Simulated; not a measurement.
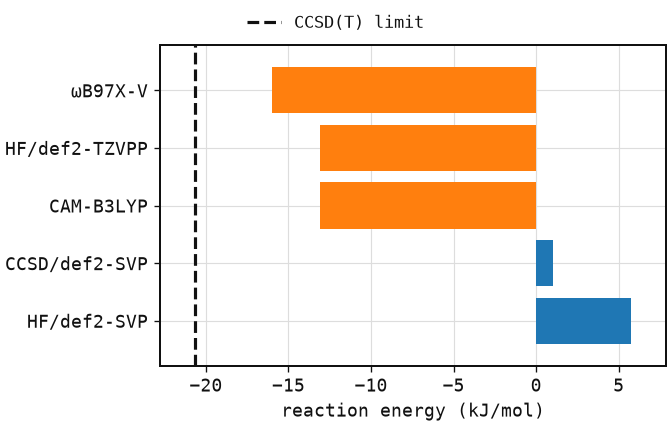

Electronic reaction energy of C₄H₉FGeO (CC(C)(C)[O][Ge][F]) [singlet] + H₂S (S) → C₄H₁₀S (CC(C)(C)S) + GeHOF ([OH][Ge][F]) [singlet] (SMILES in brackets) at several levels (functionals in def2-TZVPP unless a basis is named), isolated molecules at PBE0-D4 triple-zeta geometries, minima by their frequencies, no zero-point or thermal terms. The line is frozen-core CCSD(T) at the basis limit (MP2 extrapolated from triple and quadruple zeta, plus CCSD(T) less MP2 in a smaller set). No dispersion term is added to CAM-B3LYP. The distance of CCSD/def2-SVP and HF/def2-SVP to the limit includes basis error. The limit lies 4.1 kJ/mol from CCSD(T)/def2-TZVPP, so the line itself is uncertain by a part of that.

Q: What range do the values span, the line included?

A: From −20.7 kJ/mol (CCSD(T) limit) to 5.8 kJ/mol (HF/def2-SVP).

Q: Give the values.

A:
| level | kJ/mol | less CCSD(T) limit |
| --- | --- | --- |
| ωB97X-V | −16.0 | 4.7 |
| HF/def2-TZVPP | −13.1 | 7.6 |
| CAM-B3LYP | −13.1 | 7.6 |
| CCSD/def2-SVP | 1.0 | 21.7 |
| HF/def2-SVP | 5.8 | 26.5 |
| CCSD(T) limit | −20.7 | 0.0 |

Note: no scalar relativity up to krypton; outer-core shells are correlated without core-valence functions, which makes the correlated values less sure; one conformer of each flexible molecule.
